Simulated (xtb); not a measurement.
# C2H5GaOSe (SMILES OC(=[Se])[CH2][GaH2]): GFN1-xTB

Aim: the energy change on altering one bond length of C2H5GaOSe at GFN1-xTB, from 2 runs. 

The results are computed with xtb 6.7.1.

16 further runs of the same task are left out: 16 set aside as unsound or not needed.

## (1) Starting point

The species is C2H5GaOSe (10 atoms), meant as a singlet with charge 0. As SMILES, `OC(=[Se])[CH2][GaH2]`. The shape comes from GFN2-xTB, which is rough for such elements, and wasn't checked as a minimum. This is one conformer, not always the lowest.

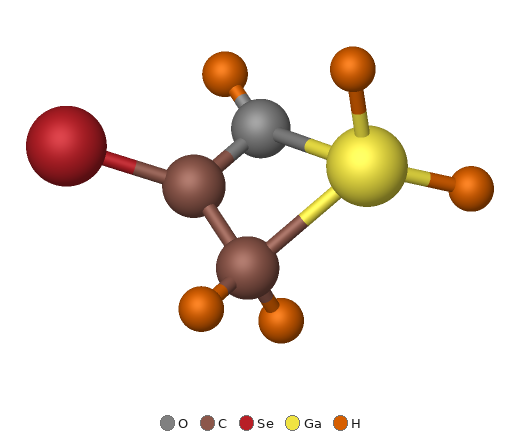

Viewed from a chosen angle; oxygen grey, carbon brown, selenium red, gallium yellow, hydrogen orange.

## (2) Energy and gradient at GFN1-xTB

File mol.xyz:

```xyz
10
C2H5GaOSe
O     -1.10416     0.08543     0.70568
C     -0.05972    -0.82060     0.58659
Se     0.48005    -1.73166     2.00430
C      0.52233    -0.73475    -0.73229
Ga     0.22621     1.32635    -0.61922
H     -1.51748     0.01984     1.58497
H     -0.20005    -1.01065    -1.51221
H      1.43532    -1.31577    -0.83762
H      0.95208     2.17949     0.46367
H     -0.73458     2.00233    -1.64387
```

Started as:

```console
$ xtb mol.xyz --gfn 1 --grad | tee mol.out
```

The program printed:

```text
* xtb version 6.7.1
[...]
          :  # basis functions                  42          :
[...]
          :  # electrons                        28          :
[...]
          :  Hamiltonian                  GFN1-xTB          :
[...]
          :  net charge                          0          :
          :  unpaired electrons                  0          :
[...]
   *** convergence criteria satisfied after 11 iterations ***
[...]
         ::                     SUMMARY                     ::
         :::::::::::::::::::::::::::::::::::::::::::::::::::::
         :: total energy             -16.255880564323 Eh    ::
         :: gradient norm              0.026594776754 Eh/a0 ::
         :: HOMO-LUMO gap              2.362365696288 eV    ::
         ::.................................................::
         :: SCC energy               -16.366482574782 Eh    ::
         :: -> electrostatic           0.035612144291 Eh    ::
         :: repulsion energy           0.114314946618 Eh    ::
         :: dispersion energy         -0.003712936159 Eh    ::
         :: halogen bond corr.         0.000000000000 Eh    ::
         :: add. restraining           0.000000000000 Eh    ::
         :: total charge              -0.000000000000 e     ::
         :::::::::::::::::::::::::::::::::::::::::::::::::::::
[...]
        14        2.0000           -0.3571212              -9.7178 (HOMO)
        15                         -0.2703059              -7.3554 (LUMO)
[...]
     #   Z sym  total        # sym  WBO       # sym  WBO       # sym  WBO
 ---------------------------------------------------------------------------
     1   8 O    2.238 --     2 C    0.972     6 H    0.840     5 Ga   0.310
     2   6 C    3.831 --     3 Se   1.615     4 C    1.153     1 O    0.972
     3  34 Se   1.974 --     2 C    1.615     5 Ga   0.111
     4   6 C    3.932 --     2 C    1.153     8 H    0.965     7 H    0.916
                             5 Ga   0.713
     5  31 Ga   3.010 --     9 H    0.874    10 H    0.872     4 C    0.713
                             1 O    0.310     3 Se   0.111
     6   1 H    0.922 --     1 O    0.840
     7   1 H    1.005 --     4 C    0.916
     8   1 H    1.013 --     4 C    0.965
     9   1 H    0.989 --     5 Ga   0.874
    10   1 H    0.979 --     5 Ga   0.872
 ---------------------------------------------------------------------------
[...]
          | TOTAL ENERGY              -16.255880564323 Eh   |
          | GRADIENT NORM               0.026594776754 Eh/α |
          | HOMO-LUMO GAP               2.362365696288 eV   |
           -------------------------------------------------
[...]
```

Standard error:

```text
normal termination of xtb
```

It took 0.047 s on 1 thread of Intel Xeon Platinum 8375C at 2.90GHz (Ice Lake), shared host.

## (3) The distorted shape, same level

File mol.xyz:

```xyz
10

O     -0.887426     0.168208     0.939677
C      0.157014    -0.737822     0.820587
Se     0.696784    -1.648882     2.238297
C      0.739064    -0.651972    -0.498293
Ga     0.442944     1.409128    -0.385223
H     -1.300746     0.102618     1.818967
H     -0.200050    -1.010650    -1.512210
H      1.652054    -1.232992    -0.603623
H      1.168814     2.262268     0.697667
H     -0.517846     2.085108    -1.409873
```

Started as:

```console
$ xtb mol.xyz --gfn 1 --json --grad -u 0 > run.log 2> xtb.err
```

The program printed:

```text
* xtb version 6.7.1
[...]
          :  # basis functions                  42          :
[...]
          :  # electrons                        28          :
[...]
          :  Hamiltonian                  GFN1-xTB          :
[...]
          :  net charge                          0          :
          :  unpaired electrons                  0          :
[...]
   *** convergence criteria satisfied after 11 iterations ***
[...]
         ::                     SUMMARY                     ::
         :::::::::::::::::::::::::::::::::::::::::::::::::::::
         :: total energy             -16.223302272451 Eh    ::
         :: gradient norm              0.102280218182 Eh/a0 ::
         :: HOMO-LUMO gap              2.235542789133 eV    ::
         ::.................................................::
         :: SCC energy               -16.319275903258 Eh    ::
         :: -> electrostatic           0.035096262855 Eh    ::
         :: repulsion energy           0.099829565896 Eh    ::
         :: dispersion energy         -0.003855935088 Eh    ::
         :: halogen bond corr.         0.000000000000 Eh    ::
         :: add. restraining           0.000000000000 Eh    ::
         :: total charge               0.000000000000 e     ::
         :::::::::::::::::::::::::::::::::::::::::::::::::::::
[...]
        14        2.0000           -0.3612762              -9.8308 (HOMO)
        15                         -0.2791215              -7.5953 (LUMO)
[...]
     #   Z sym  total        # sym  WBO       # sym  WBO       # sym  WBO
 ---------------------------------------------------------------------------
     1   8 O    2.236 --     2 C    0.974     6 H    0.841     5 Ga   0.304
     2   6 C    3.835 --     3 Se   1.611     4 C    1.164     1 O    0.974
     3  34 Se   1.984 --     2 C    1.611     5 Ga   0.103
     4   6 C    3.912 --     2 C    1.164     8 H    0.970     7 H    0.853
                             5 Ga   0.745
     5  31 Ga   3.056 --     9 H    0.876    10 H    0.873     4 C    0.745
                             1 O    0.304     3 Se   0.103
     6   1 H    0.920 --     1 O    0.841
     7   1 H    1.001 --     4 C    0.853
     8   1 H    1.018 --     4 C    0.970
     9   1 H    0.989 --     5 Ga   0.876
    10   1 H    0.980 --     5 Ga   0.873
 ---------------------------------------------------------------------------
[...]
          | TOTAL ENERGY              -16.223302272451 Eh   |
          | GRADIENT NORM               0.102280218182 Eh/α |
          | HOMO-LUMO GAP               2.235542789133 eV   |
           -------------------------------------------------
[...]
```

Standard error:

```text
normal termination of xtb
```

It took 0.047 s on 1 thread of Intel Xeon Platinum 8375C at 2.90GHz (Ice Lake), shared host.

## (4) Results

Level: GFN1-xTB.

| quantity | value |
| --- | --- |
| first shape: total energy | -16.25588 Eh |
| first shape: dipole moment | 1.30 D |
| first shape: HOMO energy | -9.72 eV |
| first shape: LUMO energy | -7.36 eV |
| first shape: HOMO–LUMO gap | 2.36 eV |
| first shape: dispersion energy | -9.75 kJ/mol |
| first shape: largest force on an atom | 0.946 eV/Å |
| distorted shape: total energy | -16.22330 Eh |
| distorted shape: dipole moment | 1.23 D |
| distorted shape: HOMO energy | -9.83 eV |
| distorted shape: LUMO energy | -7.60 eV |
| distorted shape: HOMO–LUMO gap | 2.24 eV |
| distorted shape: dispersion energy | -10.12 kJ/mol |
| distorted shape: largest force on an atom | 3.931 eV/Å |
| energy change with the C4–H7 bond stretched from 1.098 to 1.428 Å | 0.887 eV |

**Reading.** With the C4–H7 bond stretched from 1.098 to 1.428 Å the energy rises by 0.89 eV (85.5 kJ/mol). The first shape isn't relaxed at this level, so the change isn't measured from a minimum. The largest force (first shape) is 0.95 eV/Å: the shape isn't a stationary point for this species at this level. Mulliken charges (first shape) run from -0.46 on O1 to +0.35 on Ga5.
